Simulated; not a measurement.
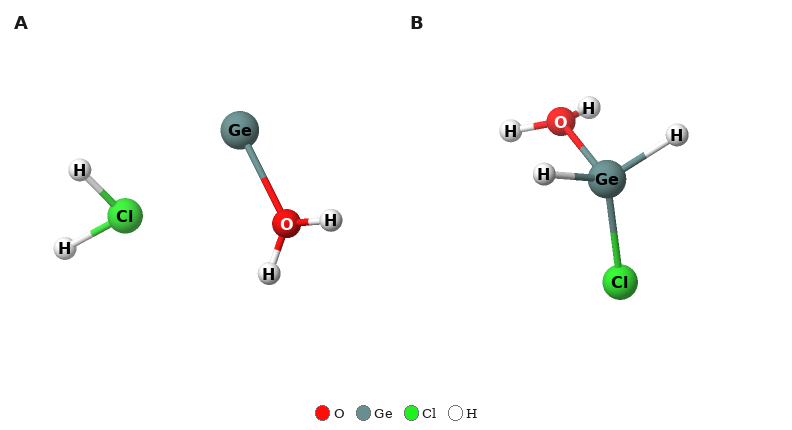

2 stationary structures of one formula. The species has charge +1 and is a spin singlet. Geometries: PBE0-D4/def2-TZVP. Electronic energies: RHF-CCSD(T) (frozen core)/def2-TZVPP, without zero-point energy. No frequency run is at hand to confirm each as a minimum. Each is one conformer, not always the lowest.

Question: Rank them by energy, lowest first.

Answer: B is lowest (Cs); A lies 124.7 kcal/mol above it (C1).

Give E(B) − E(A) in kcal/mol at these levels too: PBE0-D4/def2-TZVPP; RHF-CCSD(T) (frozen core)/def2-TZVPP; PBE-D4/def2-TZVPP; ωB97M-V/def2-TZVPP; PBE0-D4/def2-TZVP; r2SCAN-D4/def2-TZVPP; B3LYP-D4/def2-TZVPP.

| level | E(B) − E(A) (kcal/mol) |
| --- | --- |
| PBE0-D4/def2-TZVPP | −116.5 |
| RHF-CCSD(T) (frozen core)/def2-TZVPP | −124.7 |
| PBE-D4/def2-TZVPP | −104.5 |
| ωB97M-V/def2-TZVPP | −121.2 |
| PBE0-D4/def2-TZVP | −116.9 |
| r2SCAN-D4/def2-TZVPP | −118.2 |
| B3LYP-D4/def2-TZVPP | −110.1 |

Cost: 14 timed runs behind this (inputs of 7 atoms) took 1.9 s to 2.3 min of wall time each (median 4 s), on 2 threads of Arm Neoverse V1. Of these: PBE-D4/def2-TZVPP (2 runs), 1.9 s each; PBE0-D4/def2-TZVP relaxation, 2.3 min. This isn't a like-for-like benchmark. The hosts were shared with other jobs. The program was a development build.
